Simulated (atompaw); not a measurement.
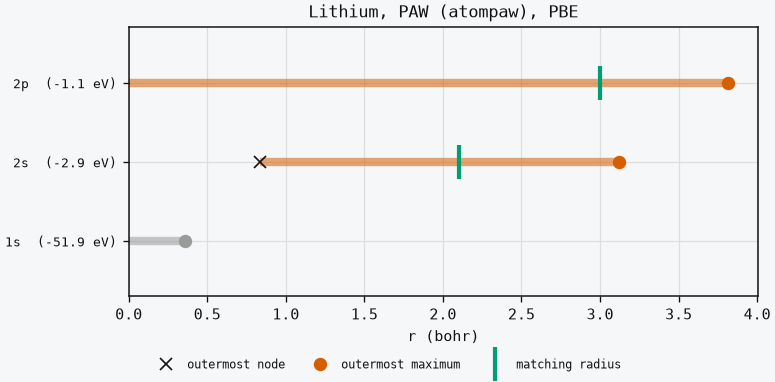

Figure 1. Outer shells of the all-electron reference atom: each bar runs from the outermost node (or the nucleus) to the outermost maximum of u(r); the tick is the radius chosen for the pseudo-wave. Shells without a tick have no pseudo-wave of their own. Levels, nodes and maxima are from ld1.x, scalar-relativistic.

- Radii against the shells: 2s: 2.10 bohr, between node and maximum; 2p: 3.00 bohr, inside the maximum.

**Pseudopotential generation, with input and output: Li**

Lithium (Li, Z = 3), core [He], reference valence 2s1 2p0, valence charge 1. Computed at this level: PAW (atompaw) potential, PBE, scalar-relativistic, made with atompaw 4.2.0.5.

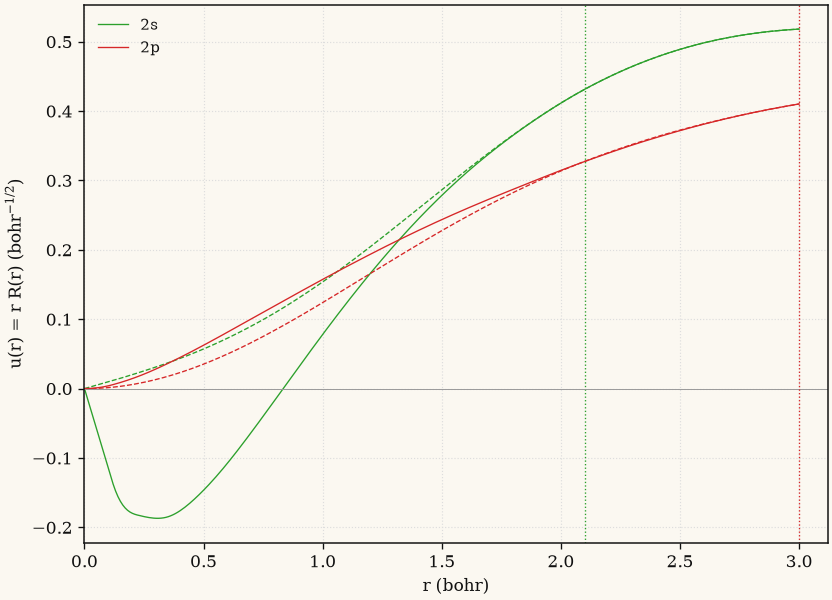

Figure 2. Pseudo-waves (dashed) against the all-electron radial functions (solid). Dotted lines mark the matching radii. Pseudo-waves: 2s has no node; 2p has no node.

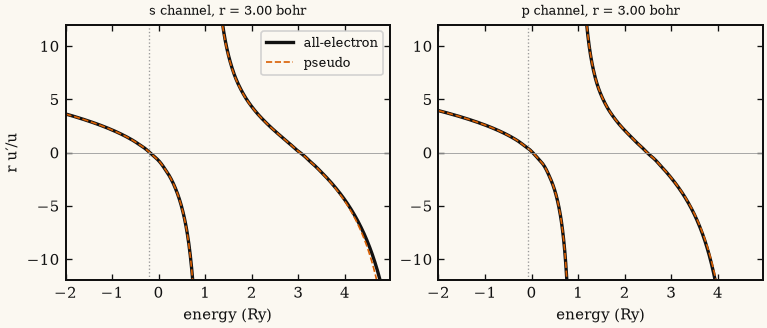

Figure 3. Logarithmic derivatives r u′/u at the test radius against energy, all-electron atom (solid) and pseudo-atom (dashed). Here u = r R(r). The dotted line marks the reference energy of the channel.

- Zeros of the logarithmic derivative: s: all-electron -0.2 and 3.0 Ry, pseudo -0.2 and 3.0 Ry; p: all-electron 0.0 and 2.5 Ry, pseudo 0.0 and 2.5 Ry.
- Ghost states: the plot shows none: pseudo and all-electron curves have the same branches in all channels drawn. The separate test gives: no ghost state below the valence levels in the s, p, d, f channels.

Input and output of the run follow.

The input:
```
Li 3
GGA-PBE scalarrelativistic loggrid 1500 logderivrange -2 5 176
2 2 0 0 0 0
2 0 1
2 1 0
0 0 0
c
v
v
1
3.00 2.35 2.70 2.85
y
2.85
n
y
2.3
n
custom rrkj gramschmidtortho gaussian
2 0 ultrasoft
2.10
2.10
3.00
1.84
```

The lines that ask for output files, and the closing END, are left off the end of the input.

Run as:
```bash
atompaw < Li.input > Li.log
```

Log:
```
 Completed calculations for Li (AE)

 Exchange-correlation type: GGA, Perdew-Burke-Ernzerhof

 Radial integration grid is logarithmic
 r0 =   2.3230853E-03 h =   6.9692560E-03   n =      1500 rmax =   8.0000000E+01

 Scalar relativistic calculation

 AEatom converged in  20 iterations
   nz     =   3.00
   delta  =       3.632946259301E-17

 All Electron Orbital energies:
  n  l      occupancy      energy
  1  0      2.0000000E+00 -3.8112491E+00
  2  0      1.0000000E+00 -2.1124894E-01
  2  1      0.0000000E+00 -8.0103356E-02

 Total energy
   Total                    :      -14.90439578696278

 ---
 Completed calculations for Li (SC)

 Exchange-correlation type: GGA, Perdew-Burke-Ernzerhof

 Radial integration grid is logarithmic
 r0 =   2.3230853E-03 h =   6.9692560E-03   n =      1500 rmax =   8.0000000E+01

 Scalar relativistic calculation

 SCatom converged in   1 iterations
   nz     =   3.00
   delta  =       1.873899400121E-19

 Valence Electron Orbital energies:
  n  l      occupancy      energy
   2  0      1.0000000E+00 -2.1124894E-01
   2  1      0.0000000E+00 -8.0103356E-02

 Total energy
   Total                    :      -14.90439578696091
   Valence                  :       -3.69947760279468

 PAW parameters:
       lmax =            1
         rc =    3.0004496019213001
        irc =         1029
   rc_shape =    2.3504910837878472
    rc_vloc =    2.7023938199339002
    rc_core =    2.8574757893695564
   Vloc: Non norm-conserving form with l= 2;e=   0.0000E+00
   Projector type: RRKJ pseudization + Gram-Schmidt ortho.
   Gaussian compensation charge shape with gausstol =   1.0000E-04

 Number of basis functions     4
 No.   n  nodes  l      Energy         Cp coeff         Occ
  1    2    1    0   -0.2112489E+00  0.1000000E+01  0.1000000E+01
  2  999    2    0    0.2850000E+01  0.1532714E+00  0.0000000E+00
  3    2    0    1   -0.8010336E-01  0.1000000E+01  0.0000000E+00
  4  999    1    1    0.2300000E+01  0.5571044E+00  0.0000000E+00

 Eigenvalues of overlap operator (in the basis of projectors):
    1        4.39180201E-01
    2        1.66816291E+00
    3        1.37188737E+01
    4        1.63363452E+01

 Orbital leakage outside PAW augmentation regions
   orb  is_core?  %out_of_sphere
   1 0    T           0.01
   2 0    F          67.18
   2 1    F          79.62

 Summary of PAW energies
   Total valence energy     :     -3.69947788137146
   Smooth energy            :      0.58082674621802
   One center               :     -4.28030462758948
   Smooth kinetic           :      0.14302821202776
   Vloc energy              :      0.00358042357193
   Smooth exch-corr         :     -0.21687665916455
   One-center xc            :     -3.35713688539163
```

Results in brief:

- outcome: generated
- cutoffs needed: 6 Ry or less and 6 Ry or less (the cutoffs, on a coarse ladder, from which the occupation-weighted sum of valence levels, in a spherical-Bessel basis at the reference potential, stays within 10 and 1 mRy of its value at 400 Ry); ghost states and empty shells don't enter this sum
- ghost test: no ghost state below the valence levels in the s, p, d, f channels (spherical-Bessel basis up to 400 Ry, 20 bohr box)
- lowest eigenvalue of the overlap operator S in a Bessel basis (separate test): 0.57 (s channel)
- overlap eigenvalues printed by atompaw (projector basis): 0.439, 1.67, 13.7, 16.3
- share of each valence orbital outside the PAW sphere: 2s 67 %, 2p 80 %
- range over which the phases arctan(r u′/u) at the test radius agree within 0.05 rad (a looser test near the poles than one of phase shifts): s: over the whole range computed; p: over the whole range computed
- valence energy, all-electron and PAW: −3.6995 and −3.6995 Ry
- hardware: 1 CPU thread, shared host
- wall time: 1.1 s
